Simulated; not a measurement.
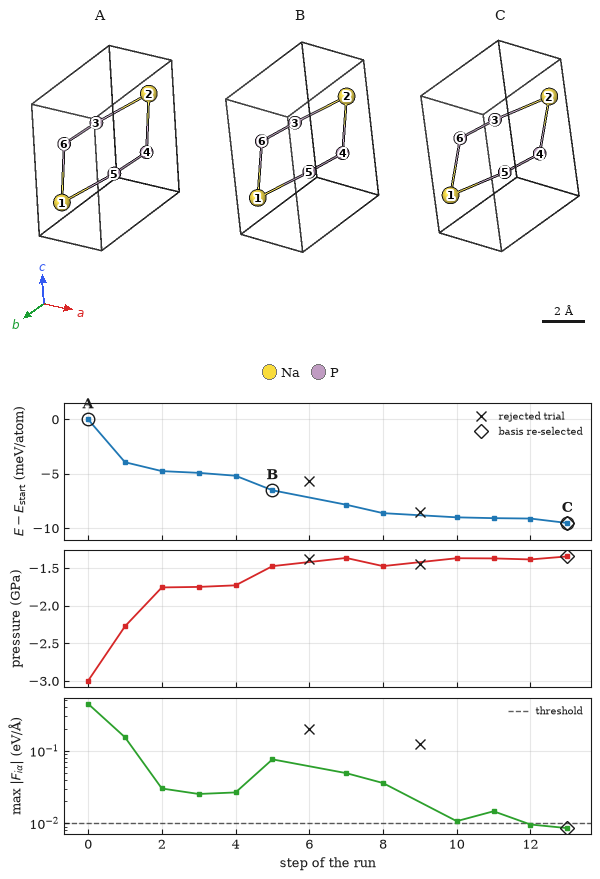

Frames of a relaxation of crystalline NaP$_{2}$ (a generated structure, set up in P-1), marked on the history of the run. The picture is a ball-and-stick view of the cell of the calculation, seen from a free direction.

Theory: DFT PBE+D3(BJ), scalar-relativistic, plane waves, PAW.

The input:
```yaml
crystal:
  lattice:
    - [3.3408997741, 0.0, 0.0]
    - [-1.4354933161, 5.561359457, 0.0]
    - [-0.4119221528, -1.1322069331, 7.0021550657]
  atoms:
    - { symbol: Na, position: [0.122165, 0.789117, 0.17356] }
    - { symbol: Na, position: [0.877835, 0.210883, 0.82644] }
    - { symbol: P, position: [0.610257, 0.676597, 0.784105] }
    - { symbol: P, position: [0.905792, 0.302178, 0.425419] }
    - { symbol: P, position: [0.389743, 0.323403, 0.215895] }
    - { symbol: P, position: [0.094208, 0.697822, 0.574581] }
basis:
  ecutwfc: 420
kpoints:
  mp_grid: { grid: [8, 6, 4] }
hamiltonian:
  xc: pbe
  dispersion: d3bj
scf:
  occupations: { method: gaussian, width: 0.02 }
output:
  forces: true
  stress: true
  eigenvalues: true
relax:
  adjacent_minimum: "off"
  f_tol: 0.01
  max_steps: 30
  cell: { stress_tol: 0.1, fix: [volume] }
```

Command:
```bash
dft run input.yaml --threads 4 --pin off --max-ram 8192MiB --backend cpu --events-out ev --progress --plain --runs-dir out
```

Question: Describe the path.

Answer: The largest moves relative to the cell, 0.50 Å, are those of Na1 and Na2. Na1 goes roughly along [−3 1 1]. By element the largest moves are Na 0.50 Å, P 0.35 Å. The drawn cell changes at constant volume: a 3.341 → 3.318 Å (−0.7 %), b 5.744 → 5.699 Å (−0.8 %), c 7.105 → 7.354 Å (+3.5 %), α 98.0° → 94.7°, β 93.3° → 101.8°, γ 104.5° → 105.1°. Some distances before and after: Na1–P3 3.359 → 4.346 Å, Na1–P5 3.205 → 3.050 Å, Na1–P4 3.486 → 3.344 Å, Na1–P4 (another image) 3.476 → 3.361 Å. Bond angles that change, for instance: Na2–P5–P4 155.0° → 130.2°, Na2–P5–P4 103.5° → 124.8°, P3–Na1–P5 105.2° → 88.2°. The space group stays P-1 (No. 2). Over 10 accepted moves (13 points after the start) the energy falls by 9.5 meV per atom. The largest force component goes from 0.45 to 0.0086 eV/Å. Pressure: −3.00 GPa at the start and −1.34 GPa at the end. The line search rejected the trial steps at points 6, 9 of the run, counted from 0. The SCF was repeated once at an unchanged geometry on a basis and grid sized afresh for the cell, which shifted the energy by 0.4 meV per atom at most. Cost: 81 s on 4 threads of Arm Neoverse V1, with other jobs on the host, peak memory 0.59 GiB. Energy changes below include the shifts from bases selected anew. From step 0 to 5: Na atoms move most (0.25 Å), energy −6.5 meV per atom. From step 5 to 13: Na atoms move most (0.27 Å), energy −3.0 meV per atom.

| step | E − E(0), meV/atom | largest force component, eV/Å | pressure, GPa | note |
| --- | --- | --- | --- | --- |
| 0 | 0.00 | 0.4461 | -3.00 |  |
| 1 | -3.93 | 0.1540 | -2.27 |  |
| 2 | -4.75 | 0.0302 | -1.76 |  |
| 3 | -4.91 | 0.0254 | -1.75 |  |
| 4 | -5.17 | 0.0266 | -1.73 |  |
| 5 | -6.51 | 0.0763 | -1.47 |  |
| 6 | -5.63 | 0.1991 | -1.37 | rejected |
| 7 | -7.83 | 0.0493 | -1.36 |  |
| 8 | -8.61 | 0.0359 | -1.47 |  |
| 9 | -8.50 | 0.1256 | -1.45 | rejected |
| 10 | -8.99 | 0.0107 | -1.37 |  |
| 11 | -9.07 | 0.0146 | -1.37 |  |
| 12 | -9.10 | 0.0096 | -1.38 |  |
| 13 | -9.51 | 0.0086 | -1.34 | same geometry, new basis |
